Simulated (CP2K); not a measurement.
**IPEA1-xTB run of CH4GeO (SMILES C[O][GeH])**

What is the vertical electron affinity of CH4GeO at IPEA1-xTB? 

The results are computed with CP2K 2026.2.

### Step 1. The structure to begin with

CH4GeO: 7 atoms, total charge 0, spin state singlet. As SMILES, `C[O][GeH]`. The shape is that of a PBE0-D4/def2-TZVP optimisation.

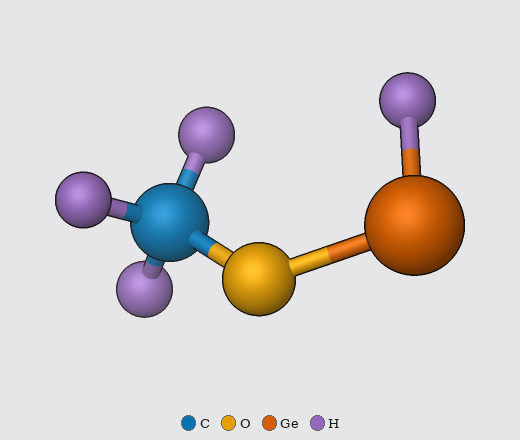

Viewed from a chosen angle; carbon blue, oxygen amber, germanium orange, hydrogen purple.

### Step 2. Energy and gradient at IPEA1-xTB

Contents of calc.inp:

```
&GLOBAL
  PROJECT_NAME calc
  RUN_TYPE ENERGY_FORCE
  PRINT_LEVEL MEDIUM
&END GLOBAL

&FORCE_EVAL
  METHOD Quickstep
  &DFT
    CHARGE 0
    MULTIPLICITY 1
    &QS
      METHOD XTB
      EPS_DEFAULT 1.0E-10
      &XTB
        GFN_TYPE TBLITE
        &TBLITE
          METHOD IPEA1
        &END TBLITE
        CHECK_ATOMIC_CHARGES F
      &END XTB
    &END QS
    &POISSON
      PERIODIC NONE
      POISSON_SOLVER ANALYTIC
    &END POISSON
    &SCF
      SCF_GUESS ATOMIC
      EPS_SCF 1.0E-06
      MAX_SCF 150
      ADDED_MOS 2
      &DIAGONALIZATION
        ALGORITHM STANDARD
      &END DIAGONALIZATION
      &MIXING
        METHOD DIRECT_P_MIXING
        ALPHA 0.4
      &END MIXING
      &SMEAR ON
        METHOD FERMI_DIRAC
        ELECTRONIC_TEMPERATURE [K] 300
      &END SMEAR
    &END SCF
    &PRINT
      &MOMENTS
        PERIODIC F
        REFERENCE COM
        MAX_MOMENT 1
      &END MOMENTS
      &MO ON
        ENERGIES T
        OCCUPATION_NUMBERS T
        NDIGITS 6
        &EACH
          QS_SCF 0
        &END EACH
        ADD_LAST NUMERIC
      &END MO
      &HIRSHFELD OFF
      &END HIRSHFELD
    &END PRINT
  &END DFT
  &SUBSYS
    &CELL
      ABC [angstrom] 12.9 13.2 11.7
      PERIODIC NONE
    &END CELL
    &COORD
      C     -0.420700     0.662700    -0.094800
      O     -0.623500    -0.712400    -0.309800
      Ge     0.521900    -2.037000    -0.026500
      H     -0.553400     1.202400    -1.037400
      H      0.582400     0.869000     0.296300
      H     -1.163900     1.033500     0.617600
      H      1.718500    -1.086300     0.509000
    &END COORD
    &TOPOLOGY
      &CENTER_COORDINATES
      &END CENTER_COORDINATES
    &END TOPOLOGY
  &END SUBSYS
  &PRINT
    &FORCES ON
    &END FORCES
  &END PRINT
&END FORCE_EVAL
```

On the command line:

```
$ OMP_NUM_THREADS=1 cp2k.psmp calc.inp > calc.out
```

Log, shortened:

```text
CP2K| version string:                                       CP2K version 2026.2
[...]
 GLOBAL| Method name                                                        CP2K
[...]
 GLOBAL| Run type                                                   ENERGY_FORCE
[...]
                             - Atoms:                                          7
[...]
                             - Spherical basis functions:                     27
[...]
 Number of electrons:                                                         18
[...]
  *** SCF run converged in    16 steps ***
[...]
  Fermi energy:                                                -0.35195059772550
[...]
 TB_DIPOLE| Moment [Debye]         -0.01440273       1.55742533       0.15386003
 TB_DIPOLE| Derivative [a.u.]       0.00000000       0.00000000       0.00000000
[...]
 ENERGY| Total FORCE_EVAL ( QS ) energy [hartree]            -11.557623372755785
 FORCES| Atomic forces [hartree/bohr]
 FORCES|   Atom     x               y               z               |f|
 FORCES|      1 -9.34594810E-03  7.06669054E-03 -2.66681237E-03   1.20165199E-02
 FORCES|      2  8.80100874E-03 -1.98303358E-02  1.16965513E-03   2.17271274E-02
 FORCES|      3  1.28516997E-02  2.67639249E-02  7.44962537E-03   3.06099784E-02
 FORCES|      4  8.04771783E-05  2.62847581E-03  3.49644927E-04   2.65285002E-03
 FORCES|      5  3.19796056E-03  3.76305878E-03  1.55006719E-03   5.17593194E-03
 FORCES|      6  1.15801436E-04  2.65191236E-03  2.54388649E-04   2.66660135E-03
 FORCES|      7 -1.57009995E-02 -2.30437266E-02 -8.10656891E-03   2.90387875E-02
 FORCES| Sum    -7.28583860E-17 -1.00613962E-16  2.94902991E-17
 FORCES| Total atomic force                                       1.27676119E-16
[...]
```

It took 0.28 s on 1 thread of Arm Neoverse V1, shared host.

### Step 3. The doublet anion, same level

Contents of gas.inp:

```
&GLOBAL
  PROJECT_NAME gas
  RUN_TYPE ENERGY_FORCE
  PRINT_LEVEL MEDIUM
&END GLOBAL
&FORCE_EVAL
  METHOD QUICKSTEP
  &DFT
    CHARGE -1
    MULTIPLICITY 2
    UNRESTRICTED_KOHN_SHAM T
    &QS
      METHOD XTB
      EPS_DEFAULT 1.0E-10
      &XTB
        GFN_TYPE TBLITE
        &TBLITE
          METHOD IPEA1
        &END TBLITE
        CHECK_ATOMIC_CHARGES F
      &END XTB
    &END QS
    ! isolated system
    &POISSON
      PERIODIC NONE
      POISSON_SOLVER ANALYTIC
    &END POISSON
    &SCF
      SCF_GUESS ATOMIC
      EPS_SCF 1.0E-06
      MAX_SCF 150
      ADDED_MOS 4
      &DIAGONALIZATION
        ALGORITHM STANDARD
      &END DIAGONALIZATION
      &MIXING
        METHOD DIRECT_P_MIXING
        ALPHA 0.4
      &END MIXING
      &SMEAR ON
        METHOD FERMI_DIRAC
        ELECTRONIC_TEMPERATURE [K] 300
      &END SMEAR
    &END SCF
    ! extra output
    &PRINT
      &MOMENTS
        PERIODIC F
        REFERENCE COM
        MAX_MOMENT 1
      &END MOMENTS
      &MO ON
        ENERGIES T
        OCCUPATION_NUMBERS T
        NDIGITS 6
        &EACH
          QS_SCF 0
        &END EACH
        ADD_LAST NUMERIC
      &END MO
      &HIRSHFELD OFF
      &END HIRSHFELD
    &END PRINT
  &END DFT
  &SUBSYS
    ! box in angstrom
    &CELL
      ABC [angstrom] 12.9 13.2 11.7
      PERIODIC NONE
    &END CELL
    &COORD
      C     -0.420700     0.662700    -0.094800
      O     -0.623500    -0.712400    -0.309800
      Ge     0.521900    -2.037000    -0.026500
      H     -0.553400     1.202400    -1.037400
      H      0.582400     0.869000     0.296300
      H     -1.163900     1.033500     0.617600
      H      1.718500    -1.086300     0.509000
    &END COORD
    &TOPOLOGY
      &CENTER_COORDINATES
      &END CENTER_COORDINATES
    &END TOPOLOGY
  &END SUBSYS
  ! extra output
  &PRINT
    &FORCES ON
    &END FORCES
  &END PRINT
&END FORCE_EVAL
```

On the command line:

```
$ OMP_NUM_THREADS=1 cp2k.psmp -i gas.inp -o gas.out
```

Log, shortened:

```text
CP2K| version string:                                       CP2K version 2026.2
[...]
 GLOBAL| Method name                                                        CP2K
[...]
 GLOBAL| Run type                                                   ENERGY_FORCE
[...]
                             - Atoms:                                          7
[...]
                             - Spherical basis functions:                     27
[...]
 Number of electrons:                                                         10
[...]
  *** SCF run converged in    17 steps ***
[...]
  Fermi energy:                                                -0.13714010219774
[...]
 TB_DIPOLE| Moment [Debye]         -0.52640749       1.27284796      -0.06236914
 TB_DIPOLE| Derivative [a.u.]       0.00000000       0.00000000       0.00000000
[...]
 ENERGY| Total FORCE_EVAL ( QS ) energy [hartree]            -11.782795080972573
 FORCES| Atomic forces [hartree/bohr]
 FORCES|   Atom     x               y               z               |f|
 FORCES|      1 -9.51366597E-03 -6.73703443E-03 -4.16665195E-03   1.23797602E-02
 FORCES|      2 -2.38466120E-02  2.12009578E-02 -6.53942383E-03   3.25715456E-02
 FORCES|      3  4.94723472E-02 -2.19216281E-03  1.78695455E-02   5.26463615E-02
 FORCES|      4  1.24099402E-03  5.12113968E-03  1.04586125E-03   5.37214702E-03
 FORCES|      5  1.19119978E-03  4.96136217E-03  9.40798230E-04   5.18836900E-03
 FORCES|      6  1.28096973E-03  5.13989641E-03  9.21736687E-04   5.37671062E-03
 FORCES|      7 -1.98252328E-02 -2.74941589E-02 -1.00718659E-02   3.53611526E-02
 FORCES| Sum     2.42861287E-17  4.51028104E-17 -1.66533454E-16
 FORCES| Total atomic force                                       1.74233954E-16
[...]
```

Wall time 0.33 s (1 thread of Arm Neoverse V1, shared host).

### Step 4. Summary of results

At IPEA1-xTB:

```
                                                 quantity         value
                             singlet CH4GeO: total energy  -11.55762 Eh
singlet CH4GeO: dipole moment (from atomic charges alone)        1.57 D
                              singlet CH4GeO: HOMO energy     -12.55 eV
                              singlet CH4GeO: LUMO energy      -8.68 eV
                            singlet CH4GeO: HOMO–LUMO gap       3.87 eV
                 singlet CH4GeO: largest force on an atom    1.574 eV/Å
                              doublet anion: total energy  -11.78280 Eh
        doublet anion: HOMO energy (highest over α and β)      -4.03 eV
         doublet anion: LUMO energy (lowest over α and β)      -3.43 eV
                  doublet anion: largest force on an atom    2.707 eV/Å
        vertical electron affinity (to the doublet anion)      6.127 eV
```

**Reading.** At fixed nuclei the extra electron is bound by 6.13 eV (591 kJ/mol). The largest force (singlet CH4GeO) is 1.57 eV/Å: the shape isn't a stationary point for this species at this level. No empirical shift is applied, and without it xTB methods put this difference several eV too high. Mulliken charges (singlet CH4GeO) run from -0.22 on O2 to +0.06 on H5.
